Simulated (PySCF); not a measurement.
## Geometry relaxation, with input and output: CH$_{4}$GeO

- system: CH$_{4}$GeO
- method: RKS PBE-D4/def2-SVP, density fitting (PySCF 2.14.0)

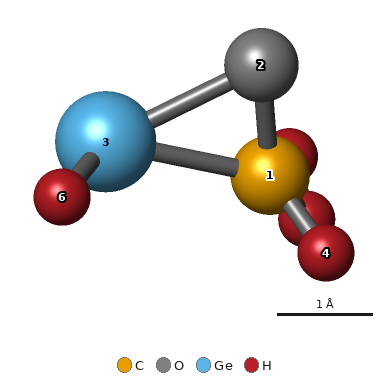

*The structure as given in the input (ball-and-stick view, seen at a tilt; atoms are numbered from 1 in the order of the input). Sticks mark near contacts.*

Results in brief

| quantity | value |
| --- | --- |
| outcome | converged |
| total energy | −59643.1917 eV |
| largest force (length of the vector) at the end | 0.035 eV/Å |
| hardware | 2 threads of AMD EPYC, 23 GiB of memory available, shared host |
| wall time | 54 s (CPU time 1.7 min) |
| peak memory | 0.79 GiB |

The input
```python
import json, numpy as np
from pyscf import gto, scf, dft, mp, cc
EV, BOHR = 27.211386245988, 0.529177210903
mol = gto.M(atom="""
C -0.572571 -0.425316 -0.662146
O -0.806171 -0.595348 0.732100
Ge 0.652729 0.479551 0.470862
H -1.333520 0.147387 -1.192762
H -0.249868 -1.322680 -1.190652
H 0.402900 1.910987 0.936641
H -0.533818 -0.850097 -1.632538
""", basis="def2-svp", charge=0, spin=0, max_memory=4335, verbose=0)
def mean_field(mol, dm=None):
    mf = dft.RKS(mol, xc="pbe").density_fit()
    mf.conv_tol = 1e-9; mf.grids.level = 4
    mf.kernel(dm0=dm)
    if not mf.converged: mf = mf.newton().run(mf.mo_coeff, mf.mo_occ)
    assert mf.converged
    return mf
def d4(mol):
    from pyscf.dispersion.dftd4 import DFTD4Dispersion
    real = gto.M(atom=[(mol.atom_pure_symbol(i), mol.atom_coord(i)) for i in range(7)], unit='B', charge=mol.charge, spin=None, basis='def2-svp', verbose=0)
    r = DFTD4Dispersion(real, xc="pbe", atm=True).get_dispersion(grad=True); return r["energy"], r["gradient"]
def energy_and_gradient(mol, dm=None):
    mf = mean_field(mol, dm); e, g = d4(mol)
    return mf, (mf.e_tot + e) * EV, (mf.nuc_grad_method().kernel()[:7] + g) * EV / BOHR
out = {}
# rational-function steps on a BFGS-updated Hessian; the first Hessian (eV/A^2) comes from GFN2-xTB
H = np.load("h0.npy"); x = mol.atom_coords(unit="A").ravel(); dm = old = None; trust = 0.2; steps = []
for it in range(90):
    mol.set_geom_(x.reshape(-1, 3), unit="A"); mf, e, g = energy_and_gradient(mol, dm); g = g.ravel(); dm = mf.make_rdm1()
    print(f"relax step {it + 1}: E = {e:.6f} eV, largest force component {abs(g).max():.4f} eV/A", flush=True); steps.append([e, x.reshape(-1, 3).tolist(), (-g).reshape(-1, 3).tolist()])
    if abs(g).max() < 0.03: out['converged'] = True; break
    if old is not None:
        s, z = x - old[0], g - old[1]
        if s @ z > 1e-8: H = H + np.outer(z, z) / (s @ z) - np.outer(H @ s, H @ s) / (s @ H @ s)
        trust = max(0.03, trust / 2) if e > old[2] + 1e-4 else min(0.35, trust * 1.3)
    w, V = np.linalg.eigh(H); w = np.maximum(abs(w), 0.08); f = V.T @ g; M = np.diag(np.append(w, 0.0)); M[-1, :-1] = M[:-1, -1] = f
    dx = V @ (-f / (w - np.linalg.eigvalsh(M)[0])); big = np.linalg.norm(dx.reshape(-1, 3), axis=1).max(); dx *= min(1, trust / big)
    old = (x, g, e); x = x + dx
out.update(energy=e, forces=steps[-1][2], positions=steps[-1][1], steps=steps)
out['s2'] = mf.spin_square()[0]; out['nelec'] = mol.nelec
print(f"Total energy {out['energy']:.6f} eV, <S^2> {out['s2']:.4f}")
json.dump(out, open("out.json", "w"), default=float)
```

Run as:
```bash
OMP_NUM_THREADS=2 python run.py
```

Output
```
relax step 1: E = -59638.394551 eV, largest force component 7.1570 eV/A
relax step 2: E = -59640.598180 eV, largest force component 3.1287 eV/A
relax step 3: E = -59641.378730 eV, largest force component 1.7354 eV/A
relax step 4: E = -59641.481597 eV, largest force component 4.2258 eV/A
relax step 5: E = -59641.796349 eV, largest force component 4.9161 eV/A
relax step 6: E = -59642.537353 eV, largest force component 2.3357 eV/A
relax step 7: E = -59642.691869 eV, largest force component 2.0345 eV/A
relax step 8: E = -59642.953651 eV, largest force component 2.5590 eV/A
relax step 9: E = -59642.718837 eV, largest force component 4.5539 eV/A
relax step 10: E = -59643.113822 eV, largest force component 1.3277 eV/A
relax step 11: E = -59643.092471 eV, largest force component 1.5997 eV/A
relax step 12: E = -59643.137722 eV, largest force component 1.5348 eV/A
relax step 13: E = -59643.130782 eV, largest force component 1.5798 eV/A
relax step 14: E = -59643.157793 eV, largest force component 0.8966 eV/A
relax step 15: E = -59643.170063 eV, largest force component 0.4298 eV/A
relax step 16: E = -59643.178485 eV, largest force component 0.1860 eV/A
relax step 17: E = -59643.184458 eV, largest force component 0.2522 eV/A
relax step 18: E = -59643.188512 eV, largest force component 0.1591 eV/A
relax step 19: E = -59643.191137 eV, largest force component 0.0347 eV/A
relax step 20: E = -59643.191527 eV, largest force component 0.0315 eV/A
relax step 21: E = -59643.191742 eV, largest force component 0.0247 eV/A
```

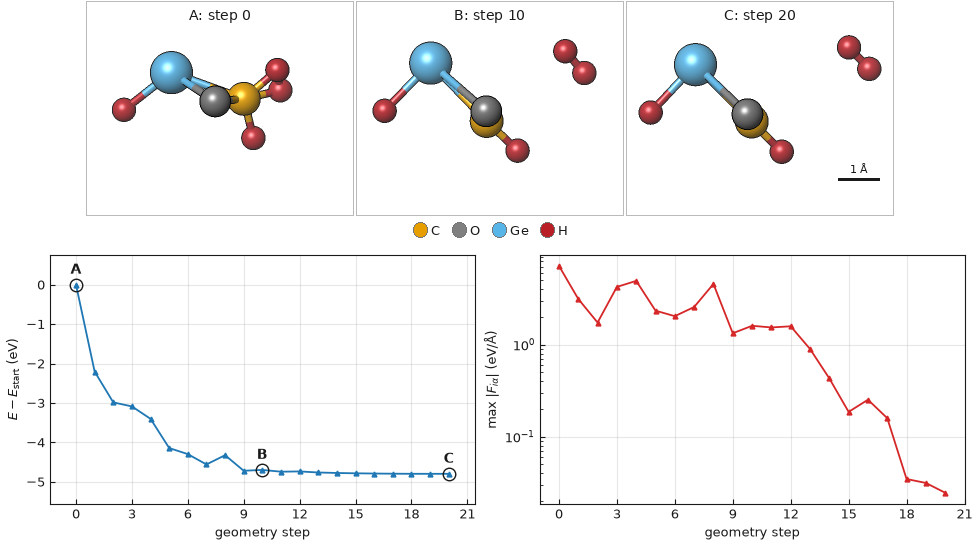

*Frames of the relaxation (ball-and-stick view, seen at a tilt) above the curves, on which the letters mark them (the first geometry is step 0 here and step 1 in the log).*

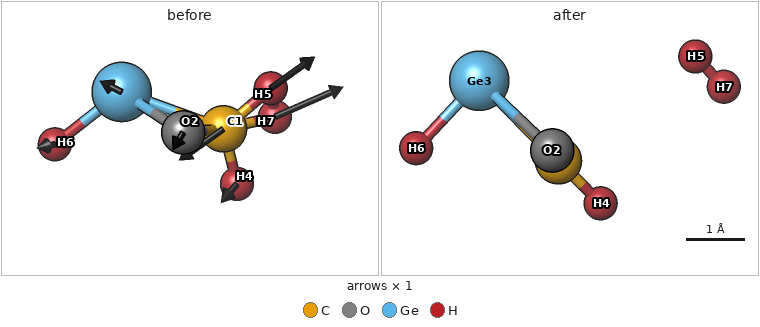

*Before (left) and after (right) the relaxation, at one scale (ball-and-stick view, seen at a tilt). The black arrows give the displacements, at true length.*

The largest move after the best rigid fit is that of H7, 1.32 Å. By element the largest moves are H 1.32 Å, C 0.97 Å, Ge 0.47 Å, O 0.38 Å. Distances before and after: C1–H7 1.060 → 3.242 Å, C1–H5 1.090 → 3.043 Å, O2–Ge3 1.831 → 2.341 Å, C1–O2 1.424 → 1.238 Å. Bonds break: C1–H5 (1.09 → 3.04 Å), C1–H7 (1.06 → 3.24 Å). Among the angles that change: C1–Ge3–H6 121.6° → 87.8°, Ge3–C1–H4 119.4° → 149.8°, O2–C1–Ge3 65.1° → 89.6°. After 20 geometry steps the energy has fallen by 4.797 eV. The largest force component goes from 7.2 to 0.025 eV/Å. (Atoms are counted from 1 in the order of the input.)

```
Total energy -59643.191742 eV, <S^2> 0.0000
```

Trajectory as extended XYZ (Å, eV, eV/Å), 14 of the 21 frames kept, from step=1 to step=21
```
7
Properties=species:S:1:pos:R:3:forces:R:3 step=1 energy=-59638.39455
C    -0.5726   -0.4253   -0.6621   -3.1736   5.6531   5.0572
O    -0.8062   -0.5953    0.7321   -1.6708  -1.7660  -1.1668
Ge    0.6527    0.4796    0.4709    5.7108  -0.2963   1.3155
H    -1.3335    0.1474   -1.1928   -1.0910   0.3265  -0.3792
H    -0.2499   -1.3227   -1.1907    3.7792  -7.0694   2.5200
H     0.4029    1.9110    0.9366   -1.4184   1.4803  -0.1889
H    -0.5338   -0.8501   -1.6325   -2.1349   1.6720  -7.1570
7
Properties=species:S:1:pos:R:3:forces:R:3 step=3 energy=-59641.37873
C    -0.6191   -0.1272   -0.5952    0.4639   0.9435   1.4341
O    -0.9490   -0.5272    0.6086   -0.5044   0.2202   0.4312
Ge    0.9613    0.3461    0.6183   -0.4247   0.7539  -0.2152
H    -1.3782    0.2747   -1.3027   -0.1706   0.0424  -0.1830
H    -0.2366   -1.4085   -0.8746   -0.0460  -0.0581  -1.7354
H     0.2351    1.8465    0.6417    0.3904  -0.3796   0.2239
H    -0.4546   -1.0594   -1.6342    0.2914  -1.5213   0.0442
7
Properties=species:S:1:pos:R:3:forces:R:3 step=4 energy=-59641.48160
C    -0.6815   -0.1832   -0.5407    1.2544   4.2258  -2.9479
O    -1.0239   -0.4103    0.5993   -1.8055  -0.9837   3.2657
Ge    0.9950    0.5063    0.5355   -0.3532   0.0158   0.0417
H    -1.3493    0.2135   -1.4553    0.3595  -0.7866   1.3799
H    -0.2308   -1.6009   -0.9619    0.1319  -0.1313  -1.6101
H     0.3465    2.0012    0.9208    0.0737  -0.5371  -0.4358
H    -0.4970   -1.1810   -1.6359    0.3393  -1.8030   0.3061
7
Properties=species:S:1:pos:R:3:forces:R:3 step=6 energy=-59642.53735
C    -0.7062    0.0567   -0.4964    0.7780   1.3412   2.3357
O    -1.1091   -0.3039    0.6334    0.2254   0.1261  -0.6518
Ge    1.0817    0.5370    0.5357   -0.6268  -1.0812  -0.5691
H    -1.4107    0.2999   -1.3151   -0.3614  -0.2287  -0.4732
H    -0.1924   -1.6994   -1.0930    0.8489  -0.9352   0.9456
H     0.4083    1.9000    0.8909   -0.2423   0.7366   0.0529
H    -0.5127   -1.4442   -1.6942   -0.6217   0.0406  -1.6402
7
Properties=species:S:1:pos:R:3:forces:R:3 step=7 energy=-59642.69187
C    -0.7154    0.0752   -0.4668    0.4548   1.8520  -1.4778
O    -1.0734   -0.2442    0.6462   -0.7718  -0.6699   1.7828
Ge    1.0010    0.7316    0.4777   -0.5314   0.2021  -0.0573
H    -1.4418    0.1306   -1.3562    0.3548  -0.2709   0.4324
H    -0.0294   -1.8187   -0.9345   -0.7798  -0.0552  -2.0345
H     0.2451    2.1906    0.7843    0.2571  -0.4855  -0.2645
H    -0.4269   -1.7197   -1.6898    1.0164  -0.5727   1.6187
7
Properties=species:S:1:pos:R:3:forces:R:3 step=9 energy=-59642.71884
C    -0.7544    0.3289   -0.4147   -2.0547  -2.2861   4.5539
O    -1.3691   -0.2489    0.6448    2.6507   2.4896  -4.0593
Ge    0.8947    0.6282    0.6005   -0.1044  -0.1523   0.1794
H    -1.2637    0.3995   -1.3790   -0.5457   0.0282  -0.6286
H     0.0173   -1.9619   -1.1052    0.5710  -0.2048   1.0922
H     0.3300    2.1050    0.8797   -0.0119   0.1496   0.1066
H    -0.2960   -1.9059   -1.7652   -0.5045  -0.0238  -1.2444
7
Properties=species:S:1:pos:R:3:forces:R:3 step=10 energy=-59643.11382
C    -0.7818    0.2834   -0.4001   -0.2690  -0.1540   1.3277
O    -1.2999   -0.1454    0.6611    0.5951   0.5080  -1.1057
Ge    0.9433    0.6905    0.5311   -0.1639  -0.0900   0.0458
H    -1.3409    0.3016   -1.3672   -0.2236  -0.0617  -0.1210
H     0.0063   -1.9973   -1.0423   -0.1176  -0.0911  -0.3710
H     0.3804    2.1783    0.8119   -0.0080   0.0143  -0.0175
H    -0.3485   -1.9660   -1.7338    0.1871  -0.1260   0.2421
7
Properties=species:S:1:pos:R:3:forces:R:3 step=12 energy=-59643.13772
C    -0.8020    0.3242   -0.3571    0.0020   0.1467  -1.5348
O    -1.2123   -0.1698    0.6816   -0.3946  -0.3293   1.0019
Ge    0.9279    0.7991    0.4862    0.0662   0.2308   0.1540
H    -1.4094    0.2478   -1.3269    0.1755   0.1565   0.4491
H     0.1219   -2.0449   -1.1242    0.1718  -0.0656   0.1539
H     0.2550    2.2337    0.8447    0.0975  -0.0674   0.0135
H    -0.3220   -2.0503   -1.7415   -0.1183  -0.0716  -0.2376
7
Properties=species:S:1:pos:R:3:forces:R:3 step=13 energy=-59643.13078
C    -0.8105    0.3318   -0.3587   -0.0219  -0.6010   1.5798
O    -1.1475   -0.1542    0.7589    0.3416   0.7130  -1.3696
Ge    0.9392    0.8572    0.4145    0.1375  -0.2122  -0.0124
H    -1.4580    0.2355   -1.2556   -0.3649  -0.0165  -0.2137
H     0.0874   -2.0858   -1.0994   -0.3712  -0.1010  -0.5598
H     0.3302    2.2969    0.7342   -0.1317   0.2293   0.0856
H    -0.3816   -2.1418   -1.7309    0.4103  -0.0116   0.4901
7
Properties=species:S:1:pos:R:3:forces:R:3 step=15 energy=-59643.17006
C    -0.8054    0.3412   -0.3508   -0.0464  -0.0795  -0.4298
O    -1.1698   -0.1334    0.7273   -0.0627  -0.0287   0.3762
Ge    0.9388    0.8680    0.4397    0.0477   0.1177   0.0923
H    -1.4538    0.2301   -1.2667   -0.0088   0.1191   0.0139
H     0.1229   -2.1139   -1.1352   -0.0405  -0.0490  -0.1032
H     0.2803    2.3070    0.7871    0.0344  -0.0378   0.0023
H    -0.3528   -2.1555   -1.7401    0.0761  -0.0417   0.0481
7
Properties=species:S:1:pos:R:3:forces:R:3 step=16 energy=-59643.17848
C    -0.8105    0.3463   -0.3455    0.0406   0.0188  -0.1860
O    -1.1846   -0.0832    0.7507   -0.0295   0.0068   0.1442
Ge    0.9428    0.8890    0.4286    0.0450  -0.0033   0.0635
H    -1.4522    0.2309   -1.2641   -0.0579   0.0411   0.0282
H     0.1065   -2.1656   -1.1223    0.0290  -0.0304  -0.0009
H     0.3198    2.3461    0.7398   -0.0253   0.0042  -0.0114
H    -0.3622   -2.2169   -1.7275   -0.0021  -0.0369  -0.0379
7
Properties=species:S:1:pos:R:3:forces:R:3 step=18 energy=-59643.18851
C    -0.8141    0.3689   -0.3216   -0.0013   0.0291   0.1236
O    -1.1677    0.0264    0.8162    0.0738   0.0574  -0.1591
Ge    0.9533    0.9756    0.3874   -0.0357  -0.0512   0.0266
H    -1.4855    0.2075   -1.2121   -0.0248  -0.0096   0.0396
H     0.1131   -2.2890   -1.1113    0.0081  -0.0080  -0.0039
H     0.3266    2.4516    0.5892   -0.0236  -0.0053  -0.0190
H    -0.3744   -2.3843   -1.6972    0.0035  -0.0126  -0.0077
7
Properties=species:S:1:pos:R:3:forces:R:3 step=19 energy=-59643.19114
C    -0.8131    0.3793   -0.3087   -0.0266  -0.0011   0.0180
O    -1.1456    0.0593    0.8407    0.0347   0.0225  -0.0207
Ge    0.9482    1.0176    0.3767   -0.0280   0.0226   0.0185
H    -1.5048    0.1948   -1.1777   -0.0077  -0.0040  -0.0069
H     0.1398   -2.3355   -1.1184   -0.0149  -0.0057  -0.0240
H     0.2878    2.4897    0.5269    0.0203  -0.0330  -0.0036
H    -0.3642   -2.4526   -1.6876    0.0222  -0.0014   0.0189
7
Properties=species:S:1:pos:R:3:forces:R:3 step=21 energy=-59643.19174
C    -0.8169    0.3929   -0.3020    0.0229   0.0045   0.0101
O    -1.1414    0.0938    0.8551    0.0005   0.0078   0.0144
Ge    0.9472    1.0352    0.3753   -0.0136  -0.0169  -0.0084
H    -1.5157    0.1950   -1.1615   -0.0160  -0.0067  -0.0215
H     0.1471   -2.3738   -1.1242    0.0245   0.0090   0.0237
H     0.2939    2.5090    0.4968    0.0019   0.0096   0.0064
H    -0.3606   -2.5037   -1.6848   -0.0200  -0.0075  -0.0247
```
